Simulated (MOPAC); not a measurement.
# C2H6FOV (SMILES [CH3][V]([CH3])(=[O])[F]): PM7-

Aim: the vertical ionisation energy of C2H6FOV at PM7-, from 2 runs. 

The calculation is run with MOPAC 23.2.5.

1 further run of the same task is left out (it didn't finish).

## Step 1: The system as given

C2H6FOV has 11 atoms, charge 0, and is taken as a singlet. As SMILES, `[CH3][V]([CH3])(=[O])[F]`. Geometry: optimised at PM7-.

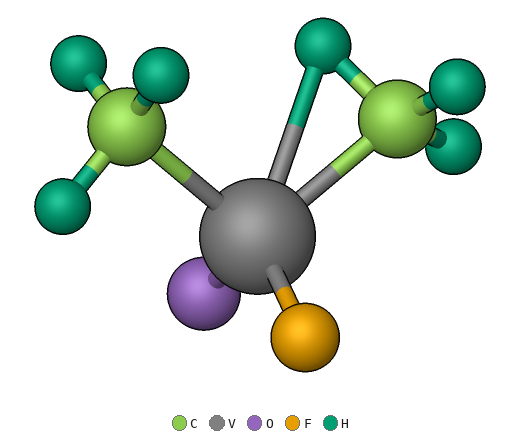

The structure, seen from a chosen angle (carbon green, vanadium grey, oxygen purple, fluorine amber, hydrogen teal).

## Step 2: Vibrational wavenumbers at PM7-

Input file job.mop:

```
pm7- thermo(298,398,100) force aux(precision=6) t=10m threads=1
C2H6FOV, PM7-
[CH3][V]([CH3])(=[O])[F]
C -1.444728 1 0.619010 1 0.392521 1
V 0.229849 1 0.491500 1 -0.633235 1
C 1.207735 1 -1.009946 1 0.230231 1
O -0.078398 1 0.126630 1 -2.120522 1
F 1.202005 1 1.890905 1 -0.284411 1
H -1.415916 1 1.067361 1 1.384653 1
H -2.292269 1 0.991878 1 -0.195852 1
H -1.443246 1 -0.511656 1 0.442242 1
H 2.153038 1 -0.861120 1 -0.347589 1
H 0.783619 1 -1.996011 1 0.010239 1
H 1.364555 1 -0.871241 1 1.301374 1
```

Launch:

```sh
mopac job.mop
```

job.out:

```text
MOPAC v23.2.5
PM7- CALCULATION RESULTS
[...]
           Empirical Formula: C2 H6 O V F  =    11 atoms
      MOLECULAR POINT GROUP   :   C1
[...]
 DIPOLE           X         Y         Z       TOTAL
 POINT-CHG.    -1.447     1.672     0.255     2.225
 HYBRID        -0.088     0.537    -0.641     0.841
 SUM           -1.534     2.209    -0.386     2.717
          GRADIENT NORM =   0.01942
[...]
          ZERO POINT ENERGY      40.941 KCAL/MOL
[...]
 FREQUENCY           114.45         C  1 -- H  7         +19.2% (406.7%)      9.8%
[...]
 FREQUENCY           137.56         C  3 -- H 11         +24.0% (321.9%)     38.8%
[...]
 FREQUENCY          2651.88         C  1 -- H  7         +58.3% ( 78.6%)     99.0%
[...]
 FREQUENCY          2654.55         C  3 -- H 10         +47.3% ( 70.8%)     98.0%
[...]
 FREQUENCY          2703.43         C  1 -- H  6         +36.9% ( 59.5%)     99.2%
[...]
 FREQUENCY          2713.37         C  1 -- H  6         +33.7% ( 56.8%)     99.2%
[...]
   TEMP. (K)   PARTITION FUNCTION   H.O.F.    ENTHALPY  HEAT CAPACITY ENTROPY
                                   KCAL/MOL   CAL/MOLE    CAL/K/MOL  CAL/K/MOL
 298.00  VIB.     0.1698D+03                  3886.9873    23.7985    23.2476
         ROT.     0.1427D+06                   888.2803     2.9808    26.5660
         INT.     0.2424D+08                  4775.2676    26.7793    49.8136
         TRA.     0.1208D+28                  1480.4672     4.9680    40.1584
         TOT.                      -72.486    6255.7348    31.7473    89.9720
 298.00  VIB.     0.1698D+03                  3886.9873    23.7985    23.2476
         ROT.     0.1427D+06                   888.2803     2.9808    26.5660
[...]
           FORCE CONSTANT IN CARTESIAN COORDINATES (Millidynes/A)
    ATOM   CHEMICAL       X               Y               Z
   NUMBER   SYMBOL  FORCE CONSTANT  FORCE CONSTANT  FORCE CONSTANT
      1       C        4.178562        4.930816        5.255536
      2       V        3.390304        3.667841        8.225194
      3       C        4.645690        4.433772        5.531418
      4       O        1.051430        1.464178        4.365259
      5       F        0.479363        0.529218        2.964530
      6       H        1.181335        0.710244        3.013004
      7       H        0.913775        2.646016        1.218255
      8       H        0.369144        2.418216        1.672115
      9       H        3.645650        0.383830        0.567091
     10       H        0.577302        1.108277        3.114375
[...]
 * JOB ENDED NORMALLY *
[...]
```

Run time: 0.36 s. Hardware: 1 thread of Arm Neoverse N1, shared host.

## Step 3: The doublet cation: a single-point energy at PM7-

Input file calc.mop:

```
PM7- 1SCF CHARGE=1 DOUBLET DISP AUX(PRECISION=6) THREADS=1
C2H6FOV charge 1

C     -1.444728 1     0.619010 1     0.392521 1
V      0.229849 1     0.491500 1    -0.633235 1
C      1.207735 1    -1.009946 1     0.230231 1
O     -0.078398 1     0.126630 1    -2.120522 1
F      1.202005 1     1.890905 1    -0.284411 1
H     -1.415916 1     1.067361 1     1.384653 1
H     -2.292269 1     0.991878 1    -0.195852 1
H     -1.443246 1    -0.511656 1     0.442242 1
H      2.153038 1    -0.861120 1    -0.347589 1
H      0.783619 1    -1.996011 1     0.010239 1
H      1.364555 1    -0.871241 1     1.301374 1
```

Launch:

```sh
mopac calc.mop
```

calc.out (excerpt; [...] marks lines left out):

```text
MOPAC v23.2.5
PM7- CALCULATION RESULTS
[...]
           Empirical Formula: C2 H6 O V F  =    11 atoms
      MOLECULAR POINT GROUP   :   C1
[...]
     SCF FIELD WAS ACHIEVED
[...]
                              SUM =        136.61427 KCAL/MOL = FINAL HEAT OF FORMATION
          TOTAL ENERGY            =      -1202.47011 EV
          ELECTRONIC ENERGY       =      -3499.24706 EV
          CORE-CORE REPULSION     =       2296.77695 EV
          COSMO AREA              =        124.34 SQUARE ANGSTROMS
          COSMO VOLUME            =        115.43 CUBIC ANGSTROMS
          IONIZATION POTENTIAL    =         14.965824 EV
          ALPHA SOMO LUMO (EV)    =        -15.575 -6.992
          BETA  SOMO LUMO (EV)    =        -14.966 -8.625
          NO. OF ALPHA ELECTRONS  =         16
          NO. OF BETA  ELECTRONS  =         15
          MOLECULAR WEIGHT        =        116.0087         POINT GROUP:  C1
[...]
                             CARTESIAN COORDINATES
   1    C       -1.444728000     0.619010000     0.392521000
[...]
              NET ATOMIC CHARGES AND DIPOLE CONTRIBUTIONS
  ATOM NO.   TYPE          CHARGE      No. of ELECS.   s-Pop       p-Pop       d-Pop
    1          C          -0.372256        4.3723     1.14214     3.23011
    2          V           1.508825        3.4912     0.17806     0.59844     2.71468
    3          C          -0.705371        4.7054     1.09566     3.60972
    4          O          -0.428975        6.4290     1.75564     4.67333
    5          F          -0.382928        7.3829     1.93242     5.45050
    6          H           0.232428        0.7676     0.76757
    7          H           0.244105        0.7559     0.75590
    8          H           0.225117        0.7749     0.77488
    9          H           0.245675        0.7543     0.75432
   10          H           0.222815        0.7772     0.77718
   11          H           0.210565        0.7894     0.78943
 DIPOLE           X         Y         Z       TOTAL
 POINT-CHG.    -4.187    -2.417     4.079     6.325
 HYBRID         0.394     0.376     0.589     0.802
 SUM           -3.793    -2.041     4.668     6.351
[...]
                    (S**2)  =    0.780753
[...]
 * JOB ENDED NORMALLY *
[...]
```

Run time: 0.16 s. Hardware: 1 thread of Arm Neoverse N1, shared host.

## Step 4: Outcome

At PM7-:

```
                                          quantity           value
                    run 2, PM7-: heat of formation  -72.5 kcal/mol
           run 2, PM7-: lowest harmonic wavenumber        114 cm⁻¹
          run 2, PM7-: highest harmonic wavenumber       2713 cm⁻¹
                    run 2, PM7-: zero-point energy    171.3 kJ/mol
                      doublet cation: total energy    -44.18996 Eh
        doublet cation: HOMO energy (over α and β)       -14.97 eV
        doublet cation: LUMO energy (over α and β)        -8.62 eV
                 doublet cation: heat of formation  136.6 kcal/mol
                              doublet cation: ⟨S²⟩           0.781
vertical ionisation energy (to the doublet cation)        9.067 eV
```

What this shows: The vertical ionisation energy comes to 9.07 eV (875 kJ/mol). All 27 modes (run 2, PM7-) are real, so the shape is a minimum at this level.
